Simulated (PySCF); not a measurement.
C$_{4}$H$_{9}$NO (SMILES CC(=O)N(C)C)

Input file:

```
{"job": {"xc": "WP04", "basis": "pcSseg-1", "solvent": "chloroform", "kind": "nmr", "pop": true}, "charge": 0, "multiplicity": 1}
C      1.933004     0.435334    -0.324086
C      0.927218    -0.403195     0.436666
O      1.296520    -1.245551     1.233860
N     -0.402468    -0.176308     0.186372
C     -1.384169    -0.986207     0.862240
C     -0.916968     0.770880    -0.764421
H      2.928040     0.132684     0.020158
H      1.803102     1.511867    -0.140014
H      1.864576     0.265586    -1.409428
H     -0.857892    -1.664362     1.543832
H     -2.083844    -0.356750     1.438476
H     -1.972451    -1.579660     0.140633
H     -1.403481     0.265046    -1.619617
H     -1.673506     1.421826    -0.291233
H     -0.123671     1.414168    -1.158390
```

Launched as:

```sh
OMP_NUM_THREADS=1 python ens_run.py task.json out
```

Geometry: PBE0-D3(BJ)/def2-SVP.

The calculation used WP04/pcSseg-1, SCF density, in a chloroform solvent model, non-relativistic in PySCF 2.14.0.

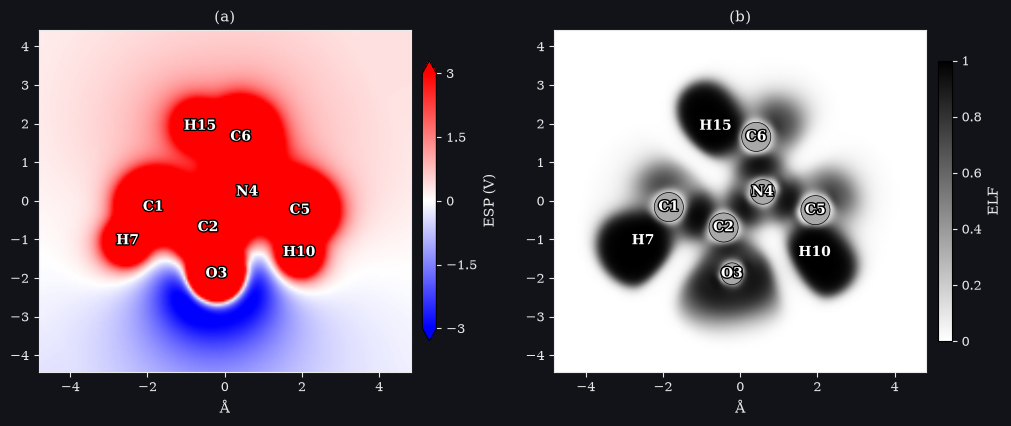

Figure 1. (a) electrostatic potential; (b) electron localisation function on the plane of atoms C1, C2 and O3. Grey discs cover the atomic cores in the ELF map.

Read the bonding off the picture.

Answer.
- The plane passes through C, O, N and H nuclei.
- C–O (1.22 Å): the ELF peaks at about 0.85 between the atoms (a multiple bond).
- C–N (1.37 Å): the ELF peaks at about 0.90 between the atoms: a covalent bond.
- C–C (1.51 Å): the ELF peaks at about 0.95 between the atoms; a shared electron pair.
- C–H (1.09 Å): the ELF climbs to about 1 towards the hydrogen, as it does in any bond to H; an ordinary covalent bond to hydrogen.
- C–N (1.44 Å): the ELF peaks at about 0.95 between the atoms; a covalent bond.
- The ELF also peaks beside O3, away from the bonds: lone-pair regions.
- In this plane, outside the dense part of the molecule, the potential is most negative (−3.4 V) near O3.

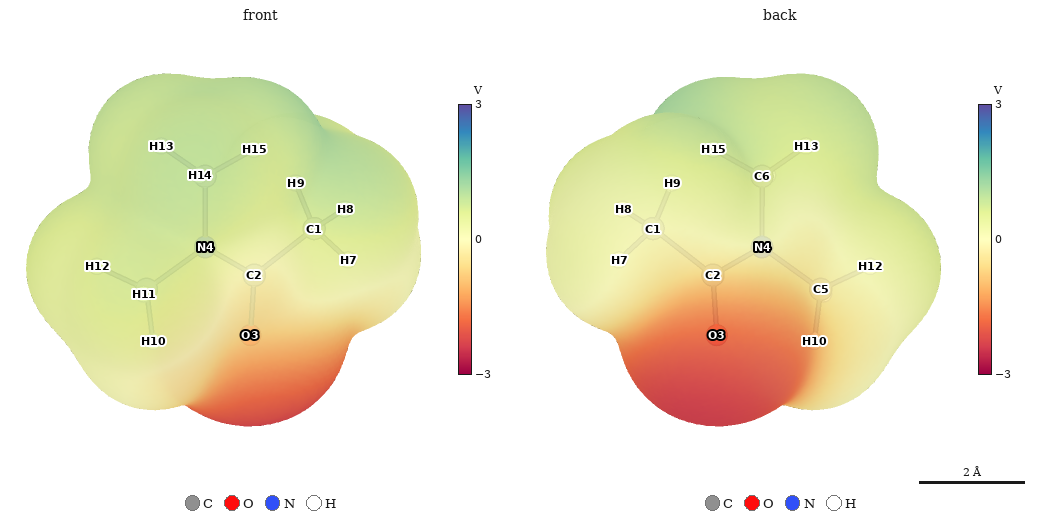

Figure 2. The electrostatic potential painted on the density surface at 0.001 e/bohr³, seen from the front and from behind; the colour scale runs from red (negative) to blue (positive).

Describe the electrostatic potential map.

Answer. The most negative region (about −2.4 V) lies over O3, the most positive (about +1.2 V) over H15. O3 is a likely acceptor of a hydrogen bond.

What dipole moment does the calculation give?

Answer. Its dipole moment is 4.89 D.

Timing: the WP04/pcSseg-1 NMR shielding run behind this (15 atoms in its input) took 30 s on one thread of Intel Xeon Platinum 8259CL, with a peak memory of 0.84 GiB. The host was shared with other jobs.
